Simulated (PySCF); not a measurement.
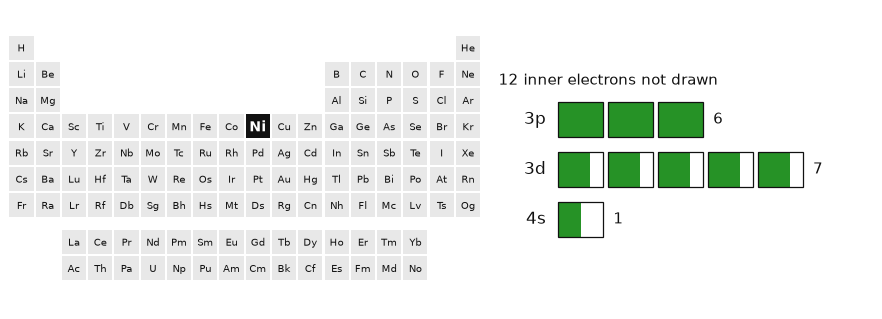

*Left, the place of nickel in the periodic table; right, the outer shells of the nominal configuration: a box for each of the 2l + 1 orbitals, shaded by the share of the shell that is filled, with the electron count at the right.*

## Run report: Ni²⁺, atomic calculation

Ni²⁺, configuration 1s2 2s2 2p6 3s2 3p6 3d7 4s1, multiplicity 5. Computed at this level: unrestricted B3LYP, def2-QZVPPD, non-relativistic, point nucleus (PySCF).

## The input
```python
from pyscf import gto, scf, dft, mp, cc
import basis_set_exchange as bse
mol = gto.M(atom="Ni 0 0 0", charge=2, spin=4, symmetry="D2h",
            basis=gto.basis.parse(bse.get_basis("def2-QZVPPD", elements=["Ni"], fmt="nwchem")))
mf = dft.UKS(mol, xc="B3LYP")
mf.irrep_nelec = {'Ag': (6, 4), 'B1g': (1, 1), 'B2g': (1, 0), 'B3g': (1, 0), 'B1u': (2, 2), 'B2u': (2, 2), 'B3u': (2, 2)}
mf.kernel()
```

The script is an equivalent of what the driver set up; the driver started from orbitals of its own, so the log can be shorter than this script's would be, and it computed the properties (radii, ⟨L²⟩, response) afterwards. It held the occupations shell by shell, which the script's counts by irreducible representation don't always enforce.

Hardware: 1 CPU thread, shared host.

## Log (extracts)
```
damping factor = 0
level_shift factor = 0
DIIS = <class 'pyscf.scf.diis.CDIIS'>
diis_start_cycle = 1
diis_space = 10
diis_damp = 0
SCF conv_tol = 1e-09
SCF conv_tol_grad = None
number electrons alpha = 15  beta = 11
XC functionals = B3LYP
    P. J. Stephens, F. J. Devlin, C. F. Chabalowski, and M. J. Frisch.,  J. Phys. Chem. 98, 11623 (1994)
cycle= 1 E= -1507.12665202519  delta_E= -0.012  |g|= 0.0712  |ddm|= 0.253
cycle= 2 E= -1507.12648842106  delta_E= 0.000164  |g|= 0.08  |ddm|= 0.096
cycle= 3 E= -1507.12743791443  delta_E= -0.000949  |g|= 0.000809  |ddm|= 0.0304
cycle= 4 E= -1507.12743811856  delta_E= -2.04e-07  |g|= 0.000209  |ddm|= 0.00239
cycle= 5 E= -1507.12743812764  delta_E= -9.08e-09  |g|= 2.43e-05  |ddm|= 0.000301
cycle= 6 E= -1507.12743812775  delta_E= -1.14e-10  |g|= 1.18e-06  |ddm|= 1.37e-05
converged SCF energy = -1507.12743812775  <S^2> = 6.0008431  2S+1 = 5.0003372
```

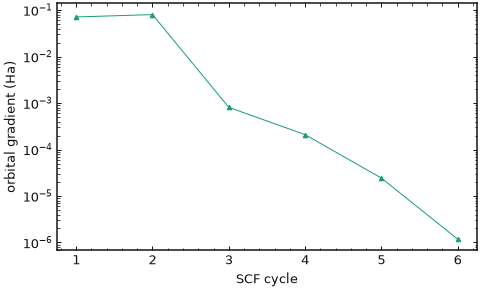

*Convergence: orbital gradient against the SCF cycle.*

The residual falls almost steadily, with no more than small rises or pauses. It goes from 0.071 to 1.2×10⁻⁶ in 6 steps.

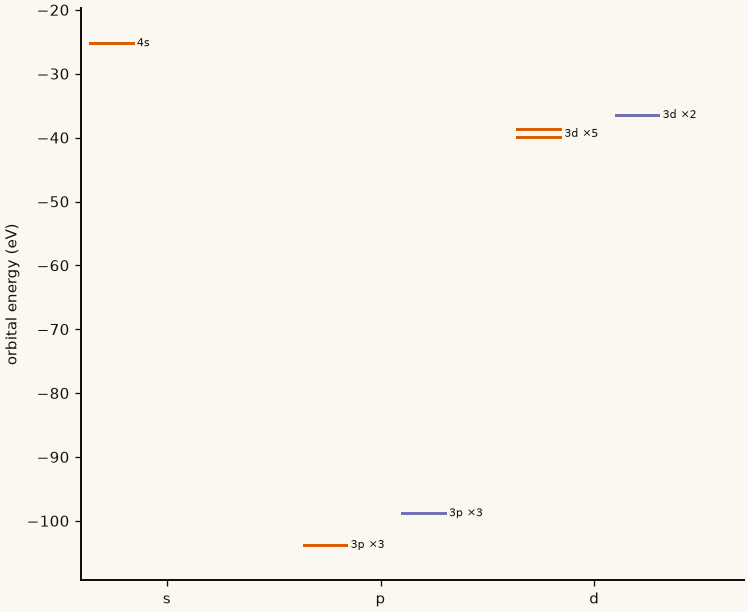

*Orbital energies of the mean field, from the top down to −103.8 eV, by angular momentum, α spin at the left of each column and β at the right; ×n counts the orbitals under one label. Empty levels that the record names by l alone aren't drawn.*

The highest filled orbital is 4s α at −25.2 eV, the lowest empty one d β at −29.9 eV.

## Summary

- outcome: converged
- total energy: −1507.1274 hartree
- kinetic energy: 1504.3385 hartree
- ⟨S²⟩: 6.001
- ⟨L²⟩: 12.01
- SCF iterations: 6
- CPU time: 2.3 s (integrals apart)

## Notes

This is not the ground configuration of the species.
